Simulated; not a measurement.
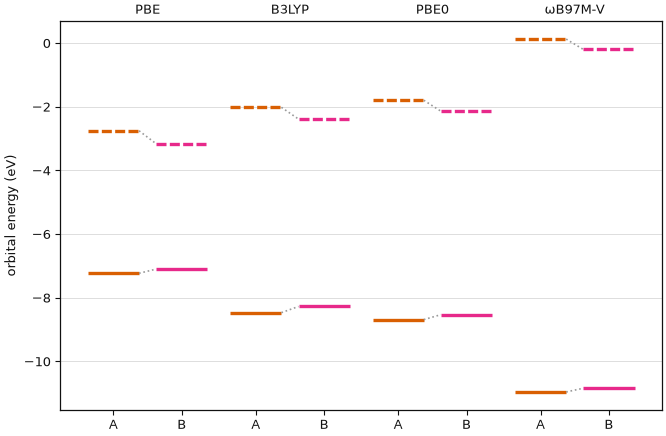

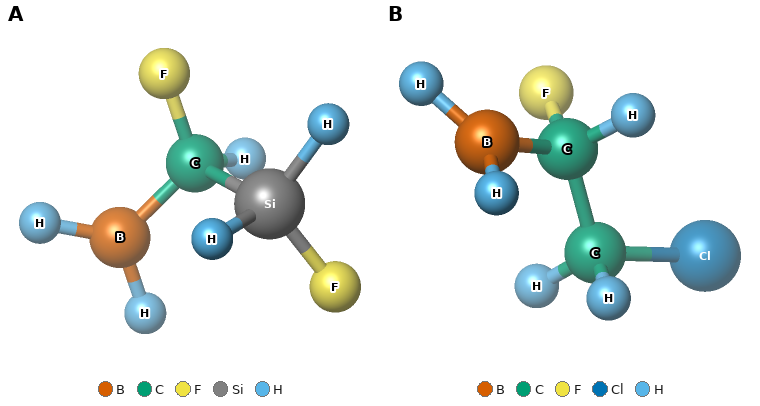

One change: A, CH₅BF₂Si (SMILES B[C@@H](F)[SiH2]F), becomes B, C₂H₅BClF (SMILES B[C@H](F)CCl). SiH₂F (bound through Si) on C is replaced by CH₂Cl (bound through C). HOMO (solid) and LUMO (dashed) computed in def2-TZVPP at PBE0-D4/def2-TZVP geometries, both minima by their frequencies, gas phase. Empty levels above zero depend strongly on the basis.

Q: What does the change do to HOMO and LUMO?

A: PBE: the HOMO rises by 0.13 eV, the LUMO falls by 0.41 eV, and the separation goes from 4.48 to 3.94 eV. B3LYP: the HOMO rises by 0.19 eV, the LUMO falls by 0.37 eV, and the separation goes from 6.45 to 5.89 eV. PBE0: the HOMO rises by 0.16 eV, the LUMO falls by 0.34 eV, and the separation goes from 6.89 to 6.39 eV. ωB97M-V: the HOMO rises by 0.12 eV, the LUMO falls by 0.32 eV, and the separation goes from 11.09 to 10.64 eV.

Q: Do the functionals agree on the effect?

A: They agree on the direction for both levels; the HOMO shift lies between 0.12 and 0.19 eV and the LUMO shift between −0.41 and −0.32 eV, while the separations themselves differ by up to 6.7 eV between functionals.

Note: one conformer of each flexible molecule.
